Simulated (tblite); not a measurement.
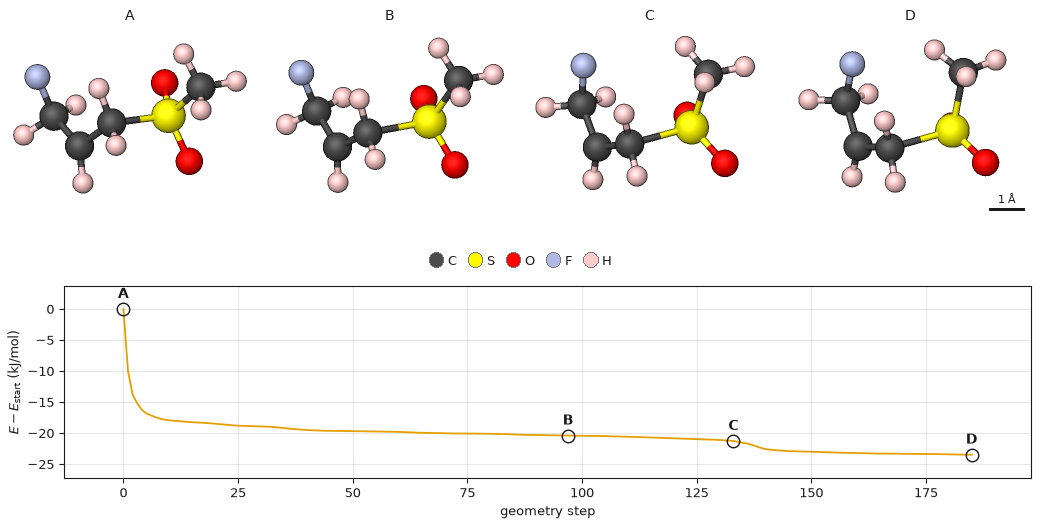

Frames of a relaxation of C$_{4}$H$_{8}$FO$_{2}$S (multiplicity 2), marked on the history of the run. The picture is a ball-and-stick view, seen at a tilt.

All numbers below come from tblite 0.8.0, GFN2-xTB geometry optimisation, gas phase. 

What happens along the run?

Answer. An O atom moves most after the best rigid fit: 1.26 Å. By element the largest moves are O 1.26 Å, H 1.23 Å, F 1.19 Å, C 0.77 Å, S 0.48 Å. Near-neighbour distances that change, for instance: C–S 1.806 → 1.955 Å, C–C 1.503 → 1.420 Å, C–S 1.793 → 1.831 Å, C–H 1.081 → 1.103 Å. Bond angles that change, for instance: S–C–H 108.6° → 99.5°, C–C–H 110.0° → 115.5°, S–C–H 107.7° → 103.0°. Groups turn about C–S by about 70°. Over 185 geometry steps the energy falls by 23.5 kJ/mol. Cost: 1.8 s on 1 thread of Arm Neoverse N1, on a shared host. From step 0 to 97: an O atom moves most (0.46 Å), energy −20.4 kJ/mol. From step 97 to 133: the F atom moves most (0.72 Å), energy −0.88 kJ/mol. From step 133 to 185: an H atom moves most (0.43 Å), energy −2.20 kJ/mol.

```
step  E − E(0), kJ/mol
   0              0.00
   1            -10.02
   2            -13.77
   3            -15.18
   4            -16.23
   5            -16.83
   6            -17.12
   7            -17.43
   8            -17.65
   9            -17.82
  10            -17.93
  19            -18.41
  28            -18.87
  38            -19.38
  47            -19.65
  56            -19.74
  65            -19.94
  74            -20.06
  84            -20.18
  93            -20.33
 102            -20.44
 111            -20.60
 121            -20.86
 130            -21.10
 139            -22.38
 148            -22.95
 157            -23.16
 167            -23.30
 176            -23.36
 185            -23.47
```
